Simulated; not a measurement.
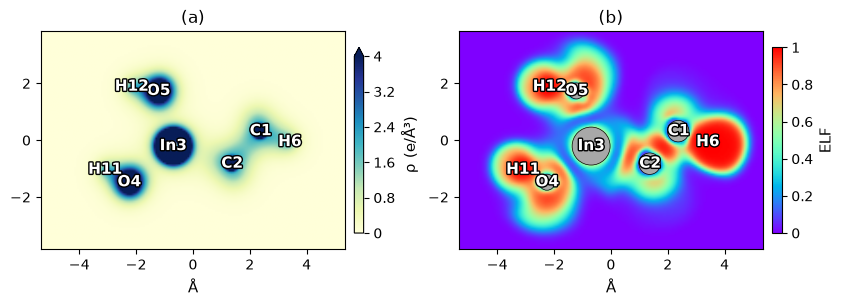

The picture shows: C2H7InO2. (a) electron density; (b) ELF on the plane of atoms In3, O4 and H11. Grey discs cover the atomic cores in the ELF map.

Geometry: PBE0-D4/def2-SVP; core potentials replace the inner electrons of In.

The calculation used isolated molecule in a Gaussian basis; Kohn-Sham density functional theory, functional PBE0.

Input

```
crystal:
  periodic: [false, false, false]
  atoms:
    - {symbol: C, position_ang: [-1.488597, 0.610528, -1.126736]}
    - {symbol: C, position_ang: [-0.499236, 1.088548, -0.073545]}
    - {symbol: In, position_ang: [0.860944, -0.423480, 0.625621]}
    - {symbol: O, position_ang: [2.282995, -0.100017, 2.003452]}
    - {symbol: O, position_ang: [0.799397, -2.305875, -0.070541]}
    - {symbol: H, position_ang: [-2.155335, 1.430521, -1.442995]}
    - {symbol: H, position_ang: [-2.128047, -0.204585, -0.755202]}
    - {symbol: H, position_ang: [-0.983861, 0.234378, -2.029573]}
    - {symbol: H, position_ang: [-1.009892, 1.473027, 0.823787]}
    - {symbol: H, position_ang: [0.130646, 1.911881, -0.446567]}
    - {symbol: H, position_ang: [2.808180, -0.881869, 2.205895]}
    - {symbol: H, position_ang: [1.459606, -2.888158, 0.320404]}
basis:
  gaussian:
    orbitals: def2-SVPD
total_charge: 0
hamiltonian:
  xc: {name: PBE0}
output:
  forces: true
  orbitals: {seedname: orbitals}
```

Launched as:

```sh
dft run input.yaml --threads 2 --pin off --max-ram 5220MiB --events-out events.jsonl --progress --plain --runs-dir runs
```

**Describe what can be read from this map.**

- The plane passes through C, In, O and H nuclei.
- C–C (1.52 Å): ρ at the midpoint is about 1.6 e/Å³; the ELF peaks at about 0.95 between the atoms: a covalent bond.
- In–O (2.01 Å): ρ at the midpoint is about 0.69 e/Å³; the ELF peaks at about 0.85 in the valence shell of O, 0.5 Å from its nucleus, and drops to about 0.10 between the two atoms.
- C–In (2.15 Å): ρ at the midpoint is about 0.66 e/Å³; the ELF peaks at about 0.90 in the valence shell of C, 0.7 Å from its nucleus, and drops to about 0.20 between the two atoms.
- O–H (0.96 Å): the density is about 3.6 e/Å³ at the midpoint; the ELF climbs to about 1 towards the hydrogen, as it does in any bond to H; a covalent bond by its length.
- C–H (1.10 Å): ρ is about 1.9 e/Å³ halfway; the ELF climbs to about 1 towards the hydrogen; a covalent bond by its length.
- The ELF also peaks beside O4 and O5, away from the bonds: lone-pair regions.

Cost: the run behind this (12 atoms in its input) needed 7.2 s of wall time on 2 threads of Arm Neoverse V1. The host was shared, and the program was a development build.
